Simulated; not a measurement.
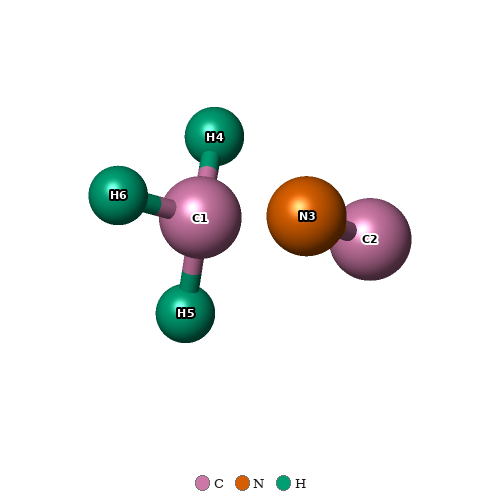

The system is the reacting system C2H3N (one molecule; an intramolecular 1,2-shift); the picture shows the reference structure. Coordinates scanned: (1) distance C1–N3 (bond that forms); (2) distance C1–C2 (bond that breaks). Relaxed at each point: all other coordinates. The grid has 13 × 13 points. Points are written as (first, second). All energies are given in kJ/mol relative to a guessed transition structure relaxed with its forming and breaking bonds held. Energies and slopes of some neighbouring points disagree (a jump in structure or state, or too coarse a mesh). The reference is spin-restricted, so regions where a bond is pulled apart into radicals lie too high. The calculation used an electronic-structure code, RKS CAM-B3LYP-D4/def2-SVP.

Its coordinates:

```yaml
atoms:
  - { symbol: C, position_ang: [-0.2594, 0.0866, 0.2991] }
  - { symbol: C, position_ang: [0.4622, 0.0648, -1.3491] }
  - { symbol: N, position_ang: [1.1561, -0.5748, -0.6251] }
  - { symbol: H, position_ang: [-0.2725, 1.1683, 0.4513] }
  - { symbol: H, position_ang: [-1.2386, -0.3265, 0.0457] }
  - { symbol: H, position_ang: [0.1523, -0.4184, 1.1782] }
```

Range: distance C1–N3 (bond that forms) from 1.323 to 2.823 Å; distance C1–C2 (bond that breaks) from 1.368 to 3.168 Å.

What will the energy surface look like?

The lowest grid point is at (2.517 Å, 1.368 Å), −267 kJ/mol from a guessed transition structure relaxed with its forming and breaking bonds held. It lies on the edge of the grid, but the force there points inwards, so the minimum lies inside the range. Some other grid points that lie below all their computed neighbours, which need not make them true minima: (1.483 Å, 2.624 Å) (86 kJ/mol higher). The highest grid point, (1.323 Å, 3.168 Å), lies 860 kJ/mol above the lowest.

```csv
"second ↓, first →",1.323,1.390,1.483,1.588,1.703,1.825,1.954,2.088,2.227,2.370,2.517,2.668,2.823
3.168,593,504,396,283,168,65,15,65,118,163,202,233,259
2.982,369,265,142,29,−53,−51,12,69,118,160,194,222,243
2.801,122,16,−90,−144,−101,−39,19,71,116,153,182,205,222
2.624,−98,−169,−181,−137,−83,−27,26,71,109,141,165,182,192
2.452,−167,−167,−147,−110,−64,−16,29,67,99,125,141,150,152
2.286,−114,−122,−112,−84,−46,−7,30,60,84,100,108,107,99
2.125,−63,−80,−81,−58,−31,−1,26,47,61,66,62,50,34
1.971,−16,−42,−52,−34,−18,1,17,27,29,20,4,−19,−45
1.824,26,−6,−5,−10,−6,1,4,0,−13,−36,−65,−98,−133
1.686,68,36,31,15,6,0,−11,−31,−61,−98,−139,−182,−224
1.560,125,93,73,45,24,5,−21,−58,−103,−154,−207,−258,−207
1.449,−34,175,126,87,57,26,−16,−68,−129,−193,−255,−258,−84
1.368,−22,261,183,139,102,61,7,−59,−131,−204,−267,−166,50
```

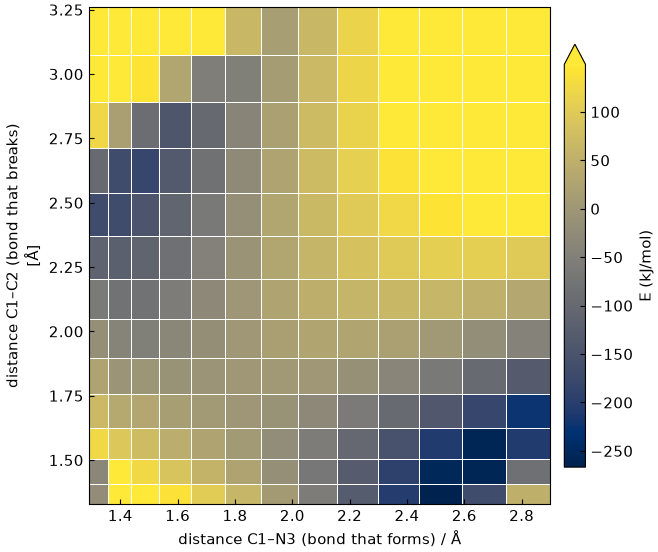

In the figure: one coloured cell a grid point, one colour for all values above the top of the scale.

The whole map (169 points run) took 12 min on 1 thread of Arm Neoverse V2 (shared host).
